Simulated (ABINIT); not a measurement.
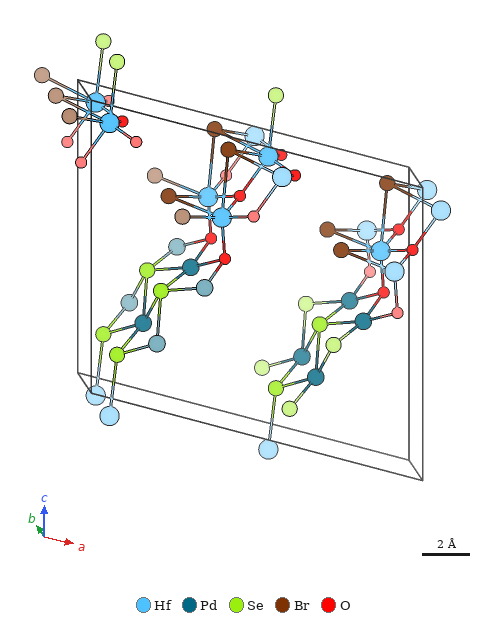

Fig. 1: The input geometry (ball-and-stick view of the cell 2 times as large as that of the calculation, set on its symmetry axes, seen slightly off an axis; neighbours outside the cell are drawn fainter). An atom can appear more than once, as a periodic image.

**Run report: Hf₂Pd₂Se₂Br₂O₃, projected density-of-states run (part 1 of 3)**

System: Hf₂Pd₂Se₂Br₂O₃ (Cm, 11 atoms in the cell).
Method: Kohn-Sham DFT of a periodic cell, PBE, unnamed-code PAW PBE generated set soft_1, frozen core, no spin polarisation (ABINIT 10.8.3).

The structure was built on a prototype by a generator; it need not be a known phase.

Input file:
```
ndtset 2

pp_dirpath "./"
pseudos "Hf.GGA_PBE-dft_soft_1.xml, Pd.GGA_PBE-dft_soft_1.xml, Se.GGA_PBE-dft_soft_1.xml, Br.GGA_PBE-dft_soft_1.xml, O.GGA_PBE-dft_soft_1.xml"

acell 7.8652990927 7.8652990927 13.2076264217 Angstrom
rprim
     0.9645736177    -0.2173738061    -0.1494870044
     0.9645736177     0.2173738061    -0.1494870044
    -0.1532796231     0.0000000000     0.9881828561
ntypat 5
znucl 72 46 34 35 8
natom 11
typat 1 1 2 2 3 3 4 4 5 5 5
xred
     0.9451400000     0.9451400000     0.0614400000
     0.6062800000     0.6062800000     0.2830900000
     0.1792000000     0.1792000000     0.5096400000
     0.3228600000     0.3228600000     0.7430700000
     0.9223200000     0.9223200000     0.8456600000
     0.7899100000     0.7899100000     0.5880000000
     0.5864500000     0.5864500000     0.0452000000
     0.2460400000     0.2460400000     0.2865100000
     0.5970100000     0.5970100000     0.4212700000
     0.3855400000     0.3855400000     0.0730200000
     0.0309400000     0.0309400000     0.2216900000
chkprim 0
chksymtnons 0
tolsym 1.0e-6

ecut 16.0
pawecutdg 32.0
pawxcdev 0
pawovlp -1

ixc 11

occopt 3
tsmear 0.05 eV

nstep 100

iomode 3
prtwf 0
prteig 0
prtebands 0
enunit 1
prtden1 1

kptopt1 1
ngkpt1 4 4 1
nshiftk1 1
shiftk1 0.0 0.0 0.0
nband1 92
tolvrs1 1.0e-9

iscf2 -3
getden2 1
nband2 96
nbdbuf2 4
tolwfr2 1.0e-10
kptopt2 1
ngkpt2 6 6 1
nshiftk2 1
shiftk2 0.0 0.0 0.0
prtdos2 3
dosdeltae2 0.02 eV
natsph 11
iatsph 1 2 3 4 5 6 7 8 9 10 11
```

Hardware: 4 threads of Intel Xeon (Granite Rapids), 32 GiB of memory available, shared host.

Launched with:
```bash
mpirun --bind-to none -np 4 abinit run.abi > log 2>&1
```

The program's output:
```
.Version 10.8.3 of ABINIT
 DATASET    1 : space group Cm (#  8); Bravais mC (1-face-center monocl.)
================================================================================
 Values of the parameters that define the memory need for DATASET  1.
     intxc =       0    ionmov =       0      iscf =      17    lmnmax =      40
     lnmax =      10     mgfft =      90  mpssoang =       4    mqgrid =    6058
     natom =      11  nloc_mem =       2    nspden =       1   nspinor =       1
    nsppol =       1      nsym =       2    n1xccc =       1    ntypat =       5
    occopt =       3   xclevel =       2
       mpw =        6838          nfft =      262440          nkpt =           7
Pmy_natom=         3
 PAW method is used; the additional fine FFT grid is defined by:
   mgfftf=       128    nfftf =    819200
================================================================================
================================================================================

 DATASET    2 : space group Cm (#  8); Bravais mC (1-face-center monocl.)
================================================================================
 Values of the parameters that define the memory need for DATASET  2.
     intxc =       0    ionmov =       0      iscf =      -3    lmnmax =      40
     lnmax =      10     mgfft =      90  mpssoang =       4    mqgrid =    6058
     natom =      11  nloc_mem =       2    nspden =       1   nspinor =       1
    nsppol =       1      nsym =       2    n1xccc =       1    ntypat =       5
    occopt =       3   xclevel =       2
       mpw =        6840          nfft =      262440          nkpt =          13
Pmy_natom=         3
 PAW method is used; the additional fine FFT grid is defined by:
   mgfftf=       128    nfftf =    819200
================================================================================
================================================================================

--------------------------------------------------------------------------------
------------- Echo of variables that govern the present computation ------------
--------------------------------------------------------------------------------
 -outvars: echo values of preprocessed input variables --------
            acell      1.4863261184E+01  1.4863261184E+01  2.4958796710E+01 Bohr
              amu      1.78490000E+02  1.06420000E+02  7.89600000E+01
                       7.99040000E+01  1.59994000E+01
          chkprim           0
      chksymtnons           0
        dosdeltae1     0.00000000E+00 Hartree
        dosdeltae2     7.34986444E-04 Hartree
             ecut      1.60000000E+01 Hartree
           enunit           1
           getden1          0
           getden2          1
           iatsph2       1    2    3    4    5    6    7    8    9   10
                        11
             iscf1         17
             iscf2         -3
              ixc          11
           jdtset        1    2
         kptrlatt1       4    0    0      0    4    0      0    0    1
         kptrlatt2       6    0    0      0    6    0      0    0    1
          kptrlen      2.49587967E+01
            natom          11
           natsph2      11
            nband1         92
            nband2         96
           nbdbuf1          0
           nbdbuf2          4
           ndtset           2
            ngfft          54      54      90
          ngfftdg          80      80     128
             nkpt1          7
             nkpt2         13
            nstep         100
             nsym           2
           ntypat           5
           occopt           3
        pawecutdg      3.20000000E+01 Hartree
          pawovlp     -1.0000000000E+00
         pawxcdev           0
           prtdos1          0
           prtdos2          3
        prtebands           0
           prteig           0
            prtwf           0
            rprim      9.6457361770E-01 -2.1737380610E-01 -1.4948700440E-01
                       9.6457361770E-01  2.1737380610E-01 -1.4948700440E-01
                      -1.5327962310E-01  0.0000000000E+00  9.8818285610E-01
          spgroup           8
           tolsym      1.00000000E-06
           tolvrs1     1.00000000E-09
           tolvrs2     0.00000000E+00
           tolwfr1     0.00000000E+00
           tolwfr2     1.00000000E-10
           tsmear      1.83746611E-03 Hartree
            typat      1  1  2  2  3  3  4  4  5  5  5
           useylm           1
           xangst      1.4216528843E+01  8.8925702718E-17 -1.4206283810E+00
                       8.6261760684E+00  2.3554100464E-17  2.2690837437E+00
                       1.6873131497E+00  2.4713725939E-18  6.2301995578E+00
                       3.3945426031E+00 -5.5093121141E-17  8.9390035110E+00
                       1.2282651659E+01 -1.0463299186E-17  8.8683198462E+00
                       1.0795174721E+01  6.0330277851E-17  5.8168222365E+00
                       8.8068879222E+00  5.5186366376E-17 -7.8911884410E-01
                       3.1532156183E+00 -1.6485601172E-17  3.1608316096E+00
                       8.2057795092E+00 -6.3150411115E-18  4.0943455131E+00
                       5.7020957237E+00  2.6591273040E-17  4.6419160118E-02
                       2.0659983417E-02 -5.8293926891E-19  2.8206420906E+00
            xcart      2.6865345974E+01  1.6804522369E-16 -2.6845985667E+00
                       1.6301110283E+01  4.4510799019E-17  4.2879468324E+00
                       3.1885597415E+00  4.6702173575E-18  1.1773370874E+01
                       6.4147558426E+00 -1.0411091038E-16  1.6892268474E+01
                       2.3210847736E+01 -1.9772769834E-17  1.6758695706E+01
                       2.0399923705E+01  1.1400770224E-16  1.0992200950E+01
                       1.6642606194E+01  1.0428711833E-16 -1.4912184962E+00
                       5.9587139345E+00 -3.1153271235E-17  5.9731060722E+00
                       1.5506675922E+01 -1.1933698175E-17  7.7371916846E+00
                       1.0775399262E+01  5.0250223385E-17  8.7719499618E-02
                       3.9041710423E-02 -1.1015955663E-18  5.3302410505E+00
             xred      9.4514000000E-01  9.4514000000E-01  6.1440000000E-02
                       6.0628000000E-01  6.0628000000E-01  2.8309000000E-01
                       1.7920000000E-01  1.7920000000E-01  5.0964000000E-01
                       3.2286000000E-01  3.2286000000E-01  7.4307000000E-01
                       9.2232000000E-01  9.2232000000E-01  8.4566000000E-01
                       7.8991000000E-01  7.8991000000E-01  5.8800000000E-01
                       5.8645000000E-01  5.8645000000E-01  4.5200000000E-02
                       2.4604000000E-01  2.4604000000E-01  2.8651000000E-01
                       5.9701000000E-01  5.9701000000E-01  4.2127000000E-01
                       3.8554000000E-01  3.8554000000E-01  7.3020000000E-02
                       3.0940000000E-02  3.0940000000E-02  2.2169000000E-01
            znucl       72.00000   46.00000   34.00000   35.00000    8.00000

================================================================================

 chkinp: Checking input parameters for consistency, jdtset=   1.

 chkinp: Checking input parameters for consistency, jdtset=   2.

================================================================================
== DATASET  1 ==================================================================

--- !DatasetInfo
iteration_state: {dtset: 1, }
dimensions: {natom: 11, nkpt: 7, mband: 92, nsppol: 1, nspinor: 1, nspden: 1, mpw: 6838, }
cutoff_energies: {ecut:  16.0, pawecutdg:  32.0, }
electrons: {nelect:   1.52000000E+02, charge:   0.00000000E+00, occopt:   3.00000000E+00, tsmear:   1.83746611E-03, }
meta: {optdriver: 0, ionmov: 0, optcell: 0, iscf: 17, paral_kgb: 0, }
...

 Exchange-correlation functional for the present dataset will be:
  GGA: Perdew-Burke-Ernzerhof functional - ixc=11
  J.P.Perdew, K.Burke, M.Ernzerhof, PRL 77, 3865 (1996)

 Real(R)+Recip(G) space primitive vectors, cartesian coordinates (Bohr,Bohr^-1):
 R(1)= 14.3367096 -3.2308837 -2.2218644  G(1)=  0.0357345 -0.1547564  0.0055429
 R(2)= 14.3367096  3.2308837 -2.2218644  G(2)=  0.0357345  0.1547564  0.0055429
 R(3)= -3.8256750  0.0000000 24.6638550  G(3)=  0.0064384  0.0000000  0.0415438
 Unit cell volume ucvol=  2.2299455E+03 bohr^3
 Angles (23,13,12)=  1.07191719E+02  1.07191719E+02  2.51096613E+01 degrees

 Coarse grid specifications (used for wave-functions):

 getcut: wavevector=  0.0000  0.0000  0.0000  ngfft=  54  54  90
         ecut(hartree)=     16.000   => boxcut(ratio)=   2.00261

 Fine grid specifications (used for densities):

 getcut: wavevector=  0.0000  0.0000  0.0000  ngfft=  80  80 128
         ecut(hartree)=     32.000   => boxcut(ratio)=   2.01399

--- Pseudopotential description ------------------------------------------------
- pspini: atom type   1  psp file is ./Hf.GGA_PBE-dft_soft_1.xml
 Pseudopotential format is: paw10
 basis_size (lnmax)= 10 (lmn_size= 40), orbitals=   0   0   0   1   1   2   2   3   3   3
 Spheres core radius: rc_sph= 2.63805767
 Shapefunction is NUMERIC type: directly read from atomic data file
 Radius for shape functions =  2.63805767
 Compensation charge density is not taken into account in XC energy/potential

- pspini: atom type   2  psp file is ./Pd.GGA_PBE-dft_soft_1.xml
 Pseudopotential format is: paw10
 basis_size (lnmax)=  7 (lmn_size= 25), orbitals=   0   0   1   1   2   2   3
 Spheres core radius: rc_sph= 2.63805767
 Shapefunction is NUMERIC type: directly read from atomic data file
 Radius for shape functions =  2.63805767
 Compensation charge density is not taken into account in XC energy/potential

- pspini: atom type   3  psp file is ./Se.GGA_PBE-dft_soft_1.xml
 Pseudopotential format is: paw10
 basis_size (lnmax)=  8 (lmn_size= 30), orbitals=   0   0   1   1   2   2   2   3
 Spheres core radius: rc_sph= 2.63805767
 Shapefunction is NUMERIC type: directly read from atomic data file
 Radius for shape functions =  2.63805767
 Compensation charge density is not taken into account in XC energy/potential

- pspini: atom type   4  psp file is ./Br.GGA_PBE-dft_soft_1.xml
 Pseudopotential format is: paw10
 basis_size (lnmax)=  6 (lmn_size= 18), orbitals=   0   0   1   1   2   2
 Spheres core radius: rc_sph= 2.63805767
 Shapefunction is NUMERIC type: directly read from atomic data file
 Radius for shape functions =  2.63805767
 Compensation charge density is not taken into account in XC energy/potential

- pspini: atom type   5  psp file is ./O.GGA_PBE-dft_soft_1.xml
 Pseudopotential format is: paw10
 basis_size (lnmax)=  5 (lmn_size= 13), orbitals=   0   0   1   1   2
 Spheres core radius: rc_sph= 1.79523982
 Shapefunction is NUMERIC type: directly read from atomic data file
 Radius for shape functions =  1.79523982
 Compensation charge density is not taken into account in XC energy/potential

   5.08828054E+04                                ecore*ucvol(ha*bohr**3)
--------------------------------------------------------------------------------

================================================================================

--- !BeginCycle
iteration_state: {dtset: 1, }
solver: {iscf: 17, nstep: 100, nline: 4, wfoptalg: 10, }
tolerances: {tolvrs: 1.00E-09, }
...

     iter   Etot(hartree)      deltaE(h)  residm     nres2
 ETOT  1  -1207.9157872066    -1.208E+03 2.753E+01 7.489E+02
 ETOT  2  -1222.4198532874    -1.450E+01 4.183E-01 1.086E+03
 ETOT  3  -1220.2774709579     2.142E+00 4.721E-01 2.821E+02
 ETOT  4  -1219.7885870588     4.889E-01 9.392E-02 4.514E+01
 ETOT  5  -1219.7652224352     2.336E-02 7.419E-02 3.300E+01
 ETOT  6  -1219.6930010097     7.222E-02 3.350E-02 8.639E+00
 ETOT  7  -1219.6720339053     2.097E-02 2.874E-02 1.214E+00
 ETOT  8  -1219.6700274512     2.006E-03 2.169E-02 4.667E-01
 ETOT  9  -1219.6679261116     2.101E-03 2.258E-02 2.440E-01
 ETOT 10  -1219.6673565837     5.695E-04 1.280E-02 7.163E-02
 ETOT 11  -1219.6672838965     7.269E-05 1.412E-02 4.389E-02
 ETOT 12  -1219.6671588710     1.250E-04 8.831E-03 1.872E-02
 ETOT 13  -1219.6671398872     1.898E-05 1.147E-02 6.839E-03
 ETOT 14  -1219.6671553209    -1.543E-05 4.436E-03 3.475E-03
 ETOT 15  -1219.6671505289     4.792E-06 8.146E-03 8.610E-04
 ETOT 16  -1219.6671497242     8.047E-07 2.141E-03 3.771E-04
 ETOT 17  -1219.6671500567    -3.325E-07 4.949E-03 1.571E-04
 ETOT 18  -1219.6671500847    -2.805E-08 1.282E-03 1.053E-04
 ETOT 19  -1219.6671493050     7.798E-07 2.909E-03 3.845E-05
 ETOT 20  -1219.6671488350     4.700E-07 7.322E-04 2.643E-05
 ETOT 21  -1219.6671482842     5.508E-07 1.627E-03 1.371E-05
 ETOT 22  -1219.6671479942     2.901E-07 3.903E-04 9.546E-06
 ETOT 23  -1219.6671477378     2.563E-07 8.073E-04 6.319E-06
 ETOT 24  -1219.6671475737     1.641E-07 1.758E-04 3.751E-06
 ETOT 25  -1219.6671473385     2.353E-07 3.344E-04 1.115E-06
 ETOT 26  -1219.6671472984     4.009E-08 1.111E-04 6.400E-07
 ETOT 27  -1219.6671472759     2.246E-08 1.996E-04 3.617E-07
 ETOT 28  -1219.6671472604     1.548E-08 5.921E-05 1.062E-07
 ETOT 29  -1219.6671472562     4.254E-09 1.454E-04 3.202E-08
 ETOT 30  -1219.6671472552     9.970E-10 3.461E-05 1.441E-08
 ETOT 31  -1219.6671472551     2.615E-11 1.062E-04 1.033E-08
 ETOT 32  -1219.6671472553    -1.160E-10 2.032E-05 7.409E-09
 ETOT 33  -1219.6671472553    -4.093E-12 7.775E-05 2.387E-09
 ETOT 34  -1219.6671472553    -2.865E-11 1.196E-05 2.214E-09
 ETOT 35  -1219.6671472553    -5.434E-11 5.704E-05 9.334E-10

 At SCF step   35       nres2   =  9.33E-10 < tolvrs=  1.00E-09 =>converged.

 Cartesian components of stress tensor (hartree/bohr^3)
  sigma(1 1)=  9.94084939E-07  sigma(3 2)=  0.00000000E+00
  sigma(2 2)= -3.86745801E-06  sigma(3 1)=  6.13394233E-07
  sigma(3 3)=  3.62929223E-06  sigma(2 1)=  0.00000000E+00

--- !ResultsGS
iteration_state: {dtset: 1, }
comment   : Summary of ground state results
lattice_vectors:
- [ 14.3367096,  -3.2308837,  -2.2218644, ]
- [ 14.3367096,   3.2308837,  -2.2218644, ]
- [ -3.8256750,   0.0000000,  24.6638550, ]
lattice_lengths: [  14.86326,   14.86326,   24.95880, ]
lattice_angles: [107.192, 107.192,  25.110, ] # degrees, (23, 13, 12)
lattice_volume:   2.2299455E+03
convergence: {deltae: -5.434E-11, res2:  9.334E-10, residm:  5.704E-05, diffor: null, }
etotal    :  -1.21966715E+03
entropy   :   0.00000000E+00
fermie    :   2.48229341E-02
cartesian_stress_tensor: # hartree/bohr^3
- [  9.94084939E-07,   0.00000000E+00,   6.13394233E-07, ]
- [  0.00000000E+00,  -3.86745801E-06,   0.00000000E+00, ]
- [  6.13394233E-07,   0.00000000E+00,   3.62929223E-06, ]
pressure_GPa:  -7.4133E-03
xred      :
- [  9.4514E-01,   9.4514E-01,   6.1440E-02, Hf]
- [  6.0628E-01,   6.0628E-01,   2.8309E-01, Hf]
- [  1.7920E-01,   1.7920E-01,   5.0964E-01, Pd]
- [  3.2286E-01,   3.2286E-01,   7.4307E-01, Pd]
- [  9.2232E-01,   9.2232E-01,   8.4566E-01, Se]
- [  7.8991E-01,   7.8991E-01,   5.8800E-01, Se]
- [  5.8645E-01,   5.8645E-01,   4.5200E-02, Br]
- [  2.4604E-01,   2.4604E-01,   2.8651E-01, Br]
- [  5.9701E-01,   5.9701E-01,   4.2127E-01,  O]
- [  3.8554E-01,   3.8554E-01,   7.3020E-02,  O]
- [  3.0940E-02,   3.0940E-02,   2.2169E-01,  O]
cartesian_forces: # hartree/bohr
- [ -5.74490202E-04,  -5.43313624E-20,  -1.02459967E-03, ]
- [ -1.85791794E-04,   2.82553865E-20,   1.41756546E-04, ]
- [  1.22135801E-03,   3.97875325E-20,   6.72688026E-04, ]
- [ -3.36568813E-04,  -4.68121900E-20,  -6.65731456E-04, ]
- [  5.88447429E-04,   6.44242330E-20,  -5.41462236E-05, ]
- [ -3.39275681E-04,  -1.61398863E-20,   9.98310638E-04, ]
- [  2.88662457E-04,  -1.43862560E-20,  -2.26812505E-05, ]
- [ -9.44469904E-05,   3.11673500E-20,   1.92106115E-04, ]
- [ -6.34451770E-04,   4.06763076E-21,  -8.99420812E-04, ]
- [ -1.78196744E-04,  -3.37625538E-20,   4.90236524E-04, ]
- [  2.44754099E-04,  -2.26988419E-21,   1.71481566E-04, ]
force_length_stats: {min:   2.14067731E-04, max:   1.39435453E-03, mean:   6.92615835E-04, }
...

 Integrated electronic density in atomic spheres:
 ------------------------------------------------
 Atom  Sphere_radius  Integrated_density
    1        2.63806         24.25239040
    2        2.63806         24.36875016
    3        2.63806         17.23524831
    4        2.63806         17.25758394
    5        2.63806         15.20458014
    6        2.63806         15.20346461
    7        2.63806          6.13641427
    8        2.63806          6.13121344
    9        1.79524          5.70628593
   10        1.79524          5.76454255
   11        1.79524          5.79019649

================================================================================
```

The ABINIT run behind this (11 atoms in its input) took 24 min of wall time on 4 MPI ranks of Intel Xeon 6975P-C (Granite Rapids). The machine was shared with other jobs, which can slow a run.
